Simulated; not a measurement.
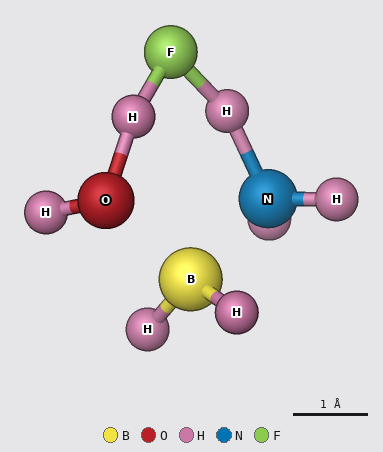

BNH7OF, before the constrained relaxation. A ball-and-stick model, seen at a tilt.

The reaction that was planned forms B1–N6, H5–F8, O2–H7 and breaks B1–O2, H5–N6, H7–F8 (atoms numbered from 1 in input order).

These are results of RKS PBE0-D4/def2-SVP, not measurements.

Input
```yaml
crystal:
  periodic: [false, false, false]
  atoms:
    - {symbol: B, position_ang: [-0.020400, -1.076700, -0.092700]}
    - {symbol: O, position_ang: [1.025600, -0.196400, -1.178900]}
    - {symbol: H, position_ang: [-0.787300, -1.640800, -0.769500]}
    - {symbol: H, position_ang: [0.664100, -1.651800, 0.664700]}
    - {symbol: H, position_ang: [-0.348400, 1.336500, 0.326200]}
    - {symbol: N, position_ang: [-0.893900, 0.217200, 0.805700]}
    - {symbol: H, position_ang: [0.739600, 1.016300, -0.932000]}
    - {symbol: F, position_ang: [0.354700, 2.015000, -0.381700]}
    - {symbol: H, position_ang: [1.902900, -0.316100, -0.818100]}
    - {symbol: H, position_ang: [-1.874900, 0.185200, 0.576700]}
    - {symbol: H, position_ang: [-0.762100, 0.111700, 1.799600]}
basis:
  gaussian: {orbitals: def2-SVP}
hamiltonian: {xc: pbe0, dispersion: d4}
relax: {f_tol: 0.08, max_steps: 120, escape_saddle: false, constraints: [{distance: [0, 5]}, {distance: [4, 7]}, {distance: [1, 6]}, {distance: [0, 1]}, {distance: [4, 5]}, {distance: [6, 7]}]}
```

> Predict the outcome.

The optimiser took 3 steps. H3 moves most after the best rigid fit: 0.052 Å. By element the largest moves are H 0.052 Å, F 0.037 Å, O 0.030 Å, B 0.013 Å, N 0.012 Å. Among the contacts that change: B1–H3 1.168 → 1.208 Å, N6–H10 1.008 → 1.018 Å, O2–H9 0.956 → 0.965 Å.

Final geometry:

```xyz
11

B    -0.0290   -1.0861   -0.0967
O     1.0217   -0.1782   -1.1552
H    -0.8240   -1.6644   -0.7981
H     0.6861   -1.6801    0.6826
H    -0.3475    1.3309    0.2943
N    -0.8920    0.2200    0.7942
H     0.7699    1.0406   -0.9010
F     0.3380    2.0442   -0.3965
H     1.9156   -0.3299   -0.8252
H    -1.8915    0.1747    0.6038
H    -0.7473    0.1284    1.7978
```

The end point in the same view:

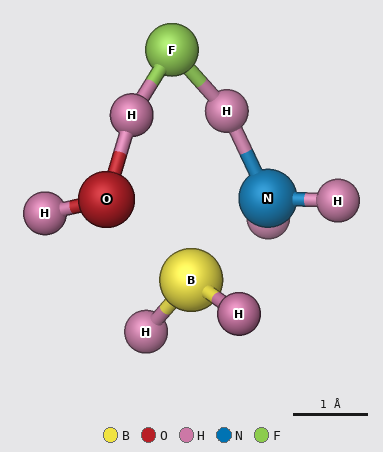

The PBE0-D4/def2-SVP run behind this (11 atoms in its input) needed 2.6 s of wall time on 4 threads (processor not recorded). The program was a development build.
